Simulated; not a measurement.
Run report: CH₅BCl₂O, molecular dynamics (part 1 of 3)

The run: molecular dynamics of CH₅BCl₂O. Method and program: RKS PBE-D4/6-31G*.

It belongs to a series of runs on one base structure; here: dynamics from the highest image of the converged band. Figures and captions count atoms from 1; the log counts them from 0 in places.

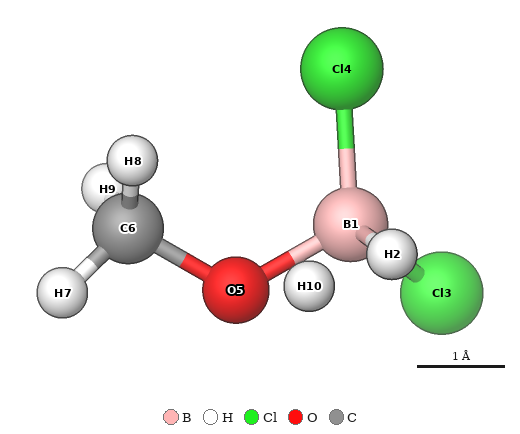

The input geometry (ball-and-stick view, seen at a tilt; atoms are numbered from 1 in the order of the input).

**The input**
```yaml
crystal:
  periodic: [false, false, false]
  atoms:
    - { symbol: B, position_ang: [-0.010517, -0.259397, -0.022022] }
    - { symbol: H, position_ang: [-0.05226, 0.064067, 1.312735] }
    - { symbol: Cl, position_ang: [1.347848, 0.667431, -0.748879] }
    - { symbol: Cl, position_ang: [-1.673386, 0.031846, -0.665264] }
    - { symbol: O, position_ang: [0.378509, -1.730315, 0.238252] }
    - { symbol: C, position_ang: [-0.548112, -2.801936, -0.053098] }
    - { symbol: H, position_ang: [-0.097607, -3.720626, 0.34969] }
    - { symbol: H, position_ang: [-1.53524, -2.626989, 0.405653] }
    - { symbol: H, position_ang: [-0.664856, -2.886031, -1.14422] }
    - { symbol: H, position_ang: [0.13802, -0.94615, 1.246754] }
basis:
  gaussian: { orbitals: "6-31G*" }
hamiltonian:
  xc: pbe
  dispersion: d4
md:
  timestep: 0.5
  n_steps: 200
  ensemble: nve
  temperature: 300.0
  initial_velocities: maxwell_boltzmann
  seed: 2723
```

Machine: 2 threads of Intel Xeon (Granite Rapids), 32 GiB of memory available, shared host.

Run as:
```bash
dft run input.yaml --threads 2 --pin off --max-ram 3072MiB --backend cpu --events-out ev --progress --plain --runs-dir out
```

**Log**
```
Engine: dft, x86_64-unknown-linux-gnu
Functional definition: PBE
  parameter kappa = 0.804
  parameter beta = 0.06672455060314922
  exchange = pbe_x(kappa = kappa, mu = beta*pi^2/3)
  correlation = pbe_c(beta = beta)
1125 factors; their error is unknown
mean field evaluation 1: about -28867.8469 eV, gradient 4.3e1 eV
mean field evaluation 2: about -28856.6913 eV, gradient 8.6e1 eV
mean field evaluation 4: about -28871.8036 eV, gradient 4.0e0 eV
mean field evaluation 8: about -28871.7774 eV, gradient 2.4e-1 eV
mean field evaluation 16: about -28871.7776 eV, gradient 4.8e-5 eV
mean field -28871.77755863 eV, -1061.0182552861 hartree, gradient 4.8e-5 eV, S^2 0.000000; 0 other end points of the search recorded, 0 dependent functions left out
the calculation of the forces begins
reference -28871.77758402 eV, -1061.0182562191 hartree; 29, 29 occupied and 64, 64 virtual orbitals, 1125 factors
md step     0: t =     0.00 fs  T =   300.0 K  F+E_penalty+E_count = -28872.01032841 eV  E_kin = 0.310224 eV  conserved = -28871.70010441 eV  (28 SCF iters)
these checks for a lower state are left out or cut short: starts, cluster_reference, orbital_swaps, neighbouring_geometries, increment
1125 factors; their error is unknown
mean field -28871.77522644 eV, -1061.0181695796 hartree, gradient 1.1e-5 eV, S^2 0.000000; 0 other end points of the search recorded, 0 dependent functions left out
the calculation of the forces begins
reference -28871.77525182 eV, -1061.0181705121 hartree; 29, 29 occupied and 64, 64 virtual orbitals, 1125 factors
md step     1: t =     0.50 fs  T =   298.3 K  F+E_penalty+E_count = -28872.00854899 eV  E_kin = 0.308472 eV  conserved = -28871.70007667 eV  (30 SCF iters, 3 dispersion substeps)
[... from here on the SCF iterations and repeated set-up lines of each step are left out, up to the last step ...]
md step     2: t =     1.00 fs  T =   293.5 K  F+E_penalty+E_count = -28872.00353833 eV  E_kin = 0.303531 eV  conserved = -28871.70000720 eV  (30 SCF iters, 3 dispersion substeps)
md step     3: t =     1.50 fs  T =   286.7 K  F+E_penalty+E_count = -28871.99637601 eV  E_kin = 0.296461 eV  conserved = -28871.69991455 eV  (31 SCF iters, 3 dispersion substeps)
md step     4: t =     2.00 fs  T =   279.2 K  F+E_penalty+E_count = -28871.98850818 eV  E_kin = 0.288684 eV  conserved = -28871.69982463 eV  (30 SCF iters, 3 dispersion substeps)
md step     5: t =     2.50 fs  T =   272.3 K  F+E_penalty+E_count = -28871.98133628 eV  E_kin = 0.281575 eV  conserved = -28871.69976114 eV  (31 SCF iters, 3 dispersion substeps)
md step     6: t =     3.00 fs  T =   267.0 K  F+E_penalty+E_count = -28871.97584303 eV  E_kin = 0.276107 eV  conserved = -28871.69973631 eV  (31 SCF iters, 3 dispersion substeps)
md step     7: t =     3.50 fs  T =   263.7 K  F+E_penalty+E_count = -28871.97240637 eV  E_kin = 0.272660 eV  conserved = -28871.69974618 eV  (31 SCF iters, 3 dispersion substeps)
md step     8: t =     4.00 fs  T =   262.2 K  F+E_penalty+E_count = -28871.97086853 eV  E_kin = 0.271095 eV  conserved = -28871.69977388 eV  (30 SCF iters, 3 dispersion substeps)
md step     9: t =     4.50 fs  T =   262.1 K  F+E_penalty+E_count = -28871.97080774 eV  E_kin = 0.271010 eV  conserved = -28871.69979799 eV  (31 SCF iters, 3 dispersion substeps)
md step    10: t =     5.00 fs  T =   263.1 K  F+E_penalty+E_count = -28871.97188027 eV  E_kin = 0.272079 eV  conserved = -28871.69980154 eV  (30 SCF iters, 3 dispersion substeps)
md step    11: t =     5.50 fs  T =   265.3 K  F+E_penalty+E_count = -28871.97409429 eV  E_kin = 0.274316 eV  conserved = -28871.69977848 eV  (31 SCF iters, 3 dispersion substeps)
md step    12: t =     6.00 fs  T =   269.0 K  F+E_penalty+E_count = -28871.97792159 eV  E_kin = 0.278188 eV  conserved = -28871.69973328 eV  (31 SCF iters, 3 dispersion substeps)
md step    13: t =     6.50 fs  T =   275.2 K  F+E_penalty+E_count = -28871.98422212 eV  E_kin = 0.284543 eV  conserved = -28871.69967936 eV  (30 SCF iters, 3 dispersion substeps)
md step    14: t =     7.00 fs  T =   284.7 K  F+E_penalty+E_count = -28871.99400845 eV  E_kin = 0.294376 eV  conserved = -28871.69963292 eV  (30 SCF iters, 3 dispersion substeps)
md step    15: t =     7.50 fs  T =   298.4 K  F+E_penalty+E_count = -28872.00815545 eV  E_kin = 0.308548 eV  conserved = -28871.69960720 eV  (30 SCF iters, 3 dispersion substeps)
md step    16: t =     8.00 fs  T =   316.8 K  F+E_penalty+E_count = -28872.02718557 eV  E_kin = 0.327577 eV  conserved = -28871.69960827 eV  (30 SCF iters, 3 dispersion substeps)
md step    17: t =     8.50 fs  T =   340.0 K  F+E_penalty+E_count = -28872.05120007 eV  E_kin = 0.351566 eV  conserved = -28871.69963372 eV  (30 SCF iters, 3 dispersion substeps)
md step    18: t =     9.00 fs  T =   367.7 K  F+E_penalty+E_count = -28872.07994681 eV  E_kin = 0.380275 eV  conserved = -28871.69967206 eV  (29 SCF iters, 3 dispersion substeps)
md step    19: t =     9.50 fs  T =   399.7 K  F+E_penalty+E_count = -28872.11299784 eV  E_kin = 0.413291 eV  conserved = -28871.69970712 eV  (30 SCF iters, 3 dispersion substeps)
md step    20: t =    10.00 fs  T =   435.4 K  F+E_penalty+E_count = -28872.14998486 eV  E_kin = 0.450260 eV  conserved = -28871.69972471 eV  (30 SCF iters, 3 dispersion substeps)
md step    21: t =    10.50 fs  T =   474.9 K  F+E_penalty+E_count = -28872.19079898 eV  E_kin = 0.491079 eV  conserved = -28871.69972001 eV  (30 SCF iters, 3 dispersion substeps)
md step    22: t =    11.00 fs  T =   518.3 K  F+E_penalty+E_count = -28872.23563846 eV  E_kin = 0.535935 eV  conserved = -28871.69970342 eV  (30 SCF iters, 3 dispersion substeps)
md step    23: t =    11.50 fs  T =   565.9 K  F+E_penalty+E_count = -28872.28484084 eV  E_kin = 0.585146 eV  conserved = -28871.69969486 eV  (30 SCF iters, 3 dispersion substeps)
md step    24: t =    12.00 fs  T =   617.8 K  F+E_penalty+E_count = -28872.33858624 eV  E_kin = 0.638876 eV  conserved = -28871.69971033 eV  (29 SCF iters, 3 dispersion substeps)
md step    25: t =    12.50 fs  T =   674.0 K  F+E_penalty+E_count = -28872.39667211 eV  E_kin = 0.696921 eV  conserved = -28871.69975067 eV  (29 SCF iters, 3 dispersion substeps)
md step    26: t =    13.00 fs  T =   733.7 K  F+E_penalty+E_count = -28872.45851657 eV  E_kin = 0.758713 eV  conserved = -28871.69980360 eV  (29 SCF iters, 3 dispersion substeps)
md step    27: t =    13.50 fs  T =   796.4 K  F+E_penalty+E_count = -28872.52335584 eV  E_kin = 0.823500 eV  conserved = -28871.69985621 eV  (29 SCF iters, 3 dispersion substeps)
md step    28: t =    14.00 fs  T =   861.2 K  F+E_penalty+E_count = -28872.59044884 eV  E_kin = 0.890542 eV  conserved = -28871.69990680 eV  (30 SCF iters, 3 dispersion substeps)
md step    29: t =    14.50 fs  T =   927.5 K  F+E_penalty+E_count = -28872.65912189 eV  E_kin = 0.959159 eV  conserved = -28871.69996335 eV  (29 SCF iters, 3 dispersion substeps)
md step    30: t =    15.00 fs  T =   994.7 K  F+E_penalty+E_count = -28872.72863988 eV  E_kin = 1.028601 eV  conserved = -28871.70003841 eV  (29 SCF iters, 3 dispersion substeps)
md step    31: t =    15.50 fs  T =  1061.7 K  F+E_penalty+E_count = -28872.79799098 eV  E_kin = 1.097850 eV  conserved = -28871.70014091 eV  (29 SCF iters, 3 dispersion substeps)
md step    32: t =    16.00 fs  T =  1127.0 K  F+E_penalty+E_count = -28872.86572246 eV  E_kin = 1.165452 eV  conserved = -28871.70027028 eV  (29 SCF iters, 3 dispersion substeps)
md step    33: t =    16.50 fs  T =  1189.0 K  F+E_penalty+E_count = -28872.92995868 eV  E_kin = 1.229547 eV  conserved = -28871.70041195 eV  (29 SCF iters, 3 dispersion substeps)
md step    34: t =    17.00 fs  T =  1245.7 K  F+E_penalty+E_count = -28872.98867596 eV  E_kin = 1.288141 eV  conserved = -28871.70053524 eV  (30 SCF iters, 3 dispersion substeps)
md step    35: t =    17.50 fs  T =  1295.5 K  F+E_penalty+E_count = -28873.04020506 eV  E_kin = 1.339604 eV  conserved = -28871.70060122 eV  (30 SCF iters, 3 dispersion substeps)
md step    36: t =    18.00 fs  T =  1337.6 K  F+E_penalty+E_count = -28873.08380475 eV  E_kin = 1.383221 eV  conserved = -28871.70058367 eV  (30 SCF iters, 3 dispersion substeps)
md step    37: t =    18.50 fs  T =  1372.7 K  F+E_penalty+E_count = -28873.12000432 eV  E_kin = 1.419511 eV  conserved = -28871.70049349 eV  (30 SCF iters, 3 dispersion substeps)
md step    38: t =    19.00 fs  T =  1402.2 K  F+E_penalty+E_count = -28873.15037049 eV  E_kin = 1.449982 eV  conserved = -28871.70038844 eV  (28 SCF iters, 3 dispersion substeps)
md step    39: t =    19.50 fs  T =  1427.6 K  F+E_penalty+E_count = -28873.17662746 eV  E_kin = 1.476291 eV  conserved = -28871.70033663 eV  (30 SCF iters, 3 dispersion substeps)
md step    40: t =    20.00 fs  T =  1449.9 K  F+E_penalty+E_count = -28873.19965913 eV  E_kin = 1.499300 eV  conserved = -28871.70035954 eV  (30 SCF iters, 3 dispersion substeps)
md step    41: t =    20.50 fs  T =  1468.7 K  F+E_penalty+E_count = -28873.21921247 eV  E_kin = 1.518803 eV  conserved = -28871.70040972 eV  (30 SCF iters, 3 dispersion substeps)
md step    42: t =    21.00 fs  T =  1483.7 K  F+E_penalty+E_count = -28873.23462117 eV  E_kin = 1.534213 eV  conserved = -28871.70040822 eV  (30 SCF iters, 3 dispersion substeps)
md step    43: t =    21.50 fs  T =  1494.7 K  F+E_penalty+E_count = -28873.24599138 eV  E_kin = 1.545685 eV  conserved = -28871.70030621 eV  (29 SCF iters, 3 dispersion substeps)
md step    44: t =    22.00 fs  T =  1503.6 K  F+E_penalty+E_count = -28873.25494935 eV  E_kin = 1.554835 eV  conserved = -28871.70011427 eV  (30 SCF iters, 3 dispersion substeps)
md step    45: t =    22.50 fs  T =  1513.0 K  F+E_penalty+E_count = -28873.26449063 eV  E_kin = 1.564600 eV  conserved = -28871.69989024 eV  (30 SCF iters, 3 dispersion substeps)
md step    46: t =    23.00 fs  T =  1526.4 K  F+E_penalty+E_count = -28873.27809177 eV  E_kin = 1.578383 eV  conserved = -28871.69970854 eV  (30 SCF iters, 3 dispersion substeps)
md step    47: t =    23.50 fs  T =  1546.2 K  F+E_penalty+E_count = -28873.29855222 eV  E_kin = 1.598921 eV  conserved = -28871.69963128 eV  (30 SCF iters, 3 dispersion substeps)
md step    48: t =    24.00 fs  T =  1573.7 K  F+E_penalty+E_count = -28873.32702664 eV  E_kin = 1.627339 eV  conserved = -28871.69968745 eV  (30 SCF iters, 3 dispersion substeps)
md step    49: t =    24.50 fs  T =  1607.9 K  F+E_penalty+E_count = -28873.36257981 eV  E_kin = 1.662719 eV  conserved = -28871.69986075 eV  (30 SCF iters, 3 dispersion substeps)
md step    50: t =    25.00 fs  T =  1646.3 K  F+E_penalty+E_count = -28873.40244565 eV  E_kin = 1.702354 eV  conserved = -28871.70009138 eV  (30 SCF iters, 3 dispersion substeps)
md step    51: t =    25.50 fs  T =  1685.2 K  F+E_penalty+E_count = -28873.44294925 eV  E_kin = 1.742648 eV  conserved = -28871.70030087 eV  (30 SCF iters, 3 dispersion substeps)
md step    52: t =    26.00 fs  T =  1721.6 K  F+E_penalty+E_count = -28873.48070740 eV  E_kin = 1.780273 eV  conserved = -28871.70043489 eV  (30 SCF iters, 3 dispersion substeps)
md step    53: t =    26.50 fs  T =  1753.2 K  F+E_penalty+E_count = -28873.51345664 eV  E_kin = 1.812960 eV  conserved = -28871.70049667 eV  (30 SCF iters, 3 dispersion substeps)
md step    54: t =    27.00 fs  T =  1778.9 K  F+E_penalty+E_count = -28873.54002731 eV  E_kin = 1.839493 eV  conserved = -28871.70053419 eV  (30 SCF iters, 3 dispersion substeps)
md step    55: t =    27.50 fs  T =  1797.8 K  F+E_penalty+E_count = -28873.55965067 eV  E_kin = 1.859061 eV  conserved = -28871.70058919 eV  (30 SCF iters, 3 dispersion substeps)
md step    56: t =    28.00 fs  T =  1809.1 K  F+E_penalty+E_count = -28873.57136545 eV  E_kin = 1.870714 eV  conserved = -28871.70065129 eV  (30 SCF iters, 3 dispersion substeps)
md step    57: t =    28.50 fs  T =  1811.8 K  F+E_penalty+E_count = -28873.57416887 eV  E_kin = 1.873498 eV  conserved = -28871.70067061 eV  (28 SCF iters, 3 dispersion substeps)
md step    58: t =    29.00 fs  T =  1805.6 K  F+E_penalty+E_count = -28873.56775519 eV  E_kin = 1.867149 eV  conserved = -28871.70060649 eV  (30 SCF iters, 3 dispersion substeps)
md step    59: t =    29.50 fs  T =  1791.6 K  F+E_penalty+E_count = -28873.55310909 eV  E_kin = 1.852644 eV  conserved = -28871.70046506 eV  (30 SCF iters, 3 dispersion substeps)
md step    60: t =    30.00 fs  T =  1771.7 K  F+E_penalty+E_count = -28873.53239614 eV  E_kin = 1.832101 eV  conserved = -28871.70029557 eV  (30 SCF iters, 3 dispersion substeps)
md step    61: t =    30.50 fs  T =  1748.5 K  F+E_penalty+E_count = -28873.50821416 eV  E_kin = 1.808058 eV  conserved = -28871.70015647 eV  (30 SCF iters, 3 dispersion substeps)
md step    62: t =    31.00 fs  T =  1723.9 K  F+E_penalty+E_count = -28873.48268702 eV  E_kin = 1.782601 eV  conserved = -28871.70008589 eV  (30 SCF iters, 3 dispersion substeps)
md step    63: t =    31.50 fs  T =  1698.9 K  F+E_penalty+E_count = -28873.45685840 eV  E_kin = 1.756769 eV  conserved = -28871.70008898 eV  (30 SCF iters, 3 dispersion substeps)
md step    64: t =    32.00 fs  T =  1673.4 K  F+E_penalty+E_count = -28873.43060909 eV  E_kin = 1.730473 eV  conserved = -28871.70013614 eV  (29 SCF iters, 3 dispersion substeps)
md step    65: t =    32.50 fs  T =  1646.8 K  F+E_penalty+E_count = -28873.40312188 eV  E_kin = 1.702949 eV  conserved = -28871.70017274 eV  (29 SCF iters, 3 dispersion substeps)
md step    66: t =    33.00 fs  T =  1618.4 K  F+E_penalty+E_count = -28873.37374490 eV  E_kin = 1.673605 eV  conserved = -28871.70014017 eV  (29 SCF iters, 3 dispersion substeps)
md step    67: t =    33.50 fs  T =  1588.7 K  F+E_penalty+E_count = -28873.34290034 eV  E_kin = 1.642890 eV  conserved = -28871.70001001 eV  (29 SCF iters, 3 dispersion substeps)
md step    68: t =    34.00 fs  T =  1559.5 K  F+E_penalty+E_count = -28873.31250866 eV  E_kin = 1.612695 eV  conserved = -28871.69981347 eV  (28 SCF iters, 3 dispersion substeps)
md step    69: t =    34.50 fs  T =  1533.6 K  F+E_penalty+E_count = -28873.28549671 eV  E_kin = 1.585859 eV  conserved = -28871.69963732 eV  (28 SCF iters, 3 dispersion substeps)
md step    70: t =    35.00 fs  T =  1513.4 K  F+E_penalty+E_count = -28873.26449889 eV  E_kin = 1.564932 eV  conserved = -28871.69956721 eV  (28 SCF iters, 3 dispersion substeps)
md step    71: t =    35.50 fs  T =  1499.8 K  F+E_penalty+E_count = -28873.25058705 eV  E_kin = 1.550964 eV  conserved = -28871.69962312 eV  (29 SCF iters, 3 dispersion substeps)
md step    72: t =    36.00 fs  T =  1492.4 K  F+E_penalty+E_count = -28873.24296902 eV  E_kin = 1.543221 eV  conserved = -28871.69974775 eV  (29 SCF iters, 3 dispersion substeps)
md step    73: t =    36.50 fs  T =  1489.2 K  F+E_penalty+E_count = -28873.23982746 eV  E_kin = 1.539970 eV  conserved = -28871.69985709 eV  (28 SCF iters, 3 dispersion substeps)
md step    74: t =    37.00 fs  T =  1488.9 K  F+E_penalty+E_count = -28873.23956637 eV  E_kin = 1.539665 eV  conserved = -28871.69990127 eV  (30 SCF iters, 3 dispersion substeps)
md step    75: t =    37.50 fs  T =  1490.9 K  F+E_penalty+E_count = -28873.24157359 eV  E_kin = 1.541690 eV  conserved = -28871.69988386 eV  (30 SCF iters, 3 dispersion substeps)
md step    76: t =    38.00 fs  T =  1495.4 K  F+E_penalty+E_count = -28873.24617665 eV  E_kin = 1.546333 eV  conserved = -28871.69984388 eV  (31 SCF iters, 3 dispersion substeps)
md step    77: t =    38.50 fs  T =  1503.0 K  F+E_penalty+E_count = -28873.25404336 eV  E_kin = 1.554217 eV  conserved = -28871.69982680 eV  (28 SCF iters, 3 dispersion substeps)
md step    78: t =    39.00 fs  T =  1514.0 K  F+E_penalty+E_count = -28873.26547122 eV  E_kin = 1.565609 eV  conserved = -28871.69986244 eV  (30 SCF iters, 3 dispersion substeps)
md step    79: t =    39.50 fs  T =  1527.9 K  F+E_penalty+E_count = -28873.27991774 eV  E_kin = 1.579963 eV  conserved = -28871.69995487 eV  (30 SCF iters, 3 dispersion substeps)
md step    80: t =    40.00 fs  T =  1543.3 K  F+E_penalty+E_count = -28873.29594895 eV  E_kin = 1.595870 eV  conserved = -28871.70007877 eV  (30 SCF iters, 3 dispersion substeps)
md step    81: t =    40.50 fs  T =  1558.3 K  F+E_penalty+E_count = -28873.31163896 eV  E_kin = 1.611448 eV  conserved = -28871.70019078 eV  (29 SCF iters, 3 dispersion substeps)
md step    82: t =    41.00 fs  T =  1571.4 K  F+E_penalty+E_count = -28873.32524746 eV  E_kin = 1.624994 eV  conserved = -28871.70025366 eV  (29 SCF iters, 3 dispersion substeps)
md step    83: t =    41.50 fs  T =  1581.6 K  F+E_penalty+E_count = -28873.33578491 eV  E_kin = 1.635518 eV  conserved = -28871.70026706 eV  (30 SCF iters, 3 dispersion substeps)
md step    84: t =    42.00 fs  T =  1588.6 K  F+E_penalty+E_count = -28873.34301587 eV  E_kin = 1.642740 eV  conserved = -28871.70027570 eV  (30 SCF iters, 3 dispersion substeps)
md step    85: t =    42.50 fs  T =  1592.2 K  F+E_penalty+E_count = -28873.34680176 eV  E_kin = 1.646468 eV  conserved = -28871.70033332 eV  (29 SCF iters, 3 dispersion substeps)
md step    86: t =    43.00 fs  T =  1591.6 K  F+E_penalty+E_count = -28873.34632768 eV  E_kin = 1.645881 eV  conserved = -28871.70044641 eV  (30 SCF iters, 3 dispersion substeps)
md step    87: t =    43.50 fs  T =  1585.5 K  F+E_penalty+E_count = -28873.34004295 eV  E_kin = 1.639492 eV  conserved = -28871.70055054 eV  (30 SCF iters, 3 dispersion substeps)
md step    88: t =    44.00 fs  T =  1572.5 K  F+E_penalty+E_count = -28873.32660675 eV  E_kin = 1.626049 eV  conserved = -28871.70055803 eV  (30 SCF iters, 3 dispersion substeps)
md step    89: t =    44.50 fs  T =  1552.8 K  F+E_penalty+E_count = -28873.30617945 eV  E_kin = 1.605757 eV  conserved = -28871.70042278 eV  (29 SCF iters, 3 dispersion substeps)
md step    90: t =    45.00 fs  T =  1528.8 K  F+E_penalty+E_count = -28873.28109878 eV  E_kin = 1.580928 eV  conserved = -28871.70017076 eV  (30 SCF iters, 3 dispersion substeps)
md step    91: t =    45.50 fs  T =  1504.3 K  F+E_penalty+E_count = -28873.25547855 eV  E_kin = 1.555600 eV  conserved = -28871.69987885 eV  (29 SCF iters, 3 dispersion substeps)
md step    92: t =    46.00 fs  T =  1483.8 K  F+E_penalty+E_count = -28873.23401632 eV  E_kin = 1.534383 eV  conserved = -28871.69963333 eV  (30 SCF iters, 3 dispersion substeps)
md step    93: t =    46.50 fs  T =  1471.0 K  F+E_penalty+E_count = -28873.22063506 eV  E_kin = 1.521138 eV  conserved = -28871.69949682 eV  (29 SCF iters, 3 dispersion substeps)
md step    94: t =    47.00 fs  T =  1468.0 K  F+E_penalty+E_count = -28873.21750161 eV  E_kin = 1.518013 eV  conserved = -28871.69948873 eV  (29 SCF iters, 3 dispersion substeps)
md step    95: t =    47.50 fs  T =  1474.9 K  F+E_penalty+E_count = -28873.22474548 eV  E_kin = 1.525168 eV  conserved = -28871.69957726 eV  (29 SCF iters, 3 dispersion substeps)
md step    96: t =    48.00 fs  T =  1490.4 K  F+E_penalty+E_count = -28873.24094437 eV  E_kin = 1.541243 eV  conserved = -28871.69970122 eV  (28 SCF iters, 3 dispersion substeps)
md step    97: t =    48.50 fs  T =  1512.8 K  F+E_penalty+E_count = -28873.26410150 eV  E_kin = 1.564305 eV  conserved = -28871.69979636 eV  (29 SCF iters, 3 dispersion substeps)
md step    98: t =    49.00 fs  T =  1540.3 K  F+E_penalty+E_count = -28873.29263673 eV  E_kin = 1.592801 eV  conserved = -28871.69983594 eV  (29 SCF iters, 3 dispersion substeps)
md step    99: t =    49.50 fs  T =  1572.4 K  F+E_penalty+E_count = -28873.32579776 eV  E_kin = 1.625946 eV  conserved = -28871.69985172 eV  (29 SCF iters, 3 dispersion substeps)
md step   100: t =    50.00 fs  T =  1608.5 K  F+E_penalty+E_count = -28873.36318846 eV  E_kin = 1.663278 eV  conserved = -28871.69991058 eV  (29 SCF iters, 3 dispersion substeps)
md step   101: t =    50.50 fs  T =  1647.6 K  F+E_penalty+E_count = -28873.40378263 eV  E_kin = 1.703727 eV  conserved = -28871.70005514 eV  (29 SCF iters, 3 dispersion substeps)
```

Run time: the PBE-D4/6-31G* dynamics run behind this (10 atoms in its input) took 2.7 min of wall time on 2 threads of Intel Xeon 6975P-C (Granite Rapids). The machine was shared, so the time is rough. The program was a development build.
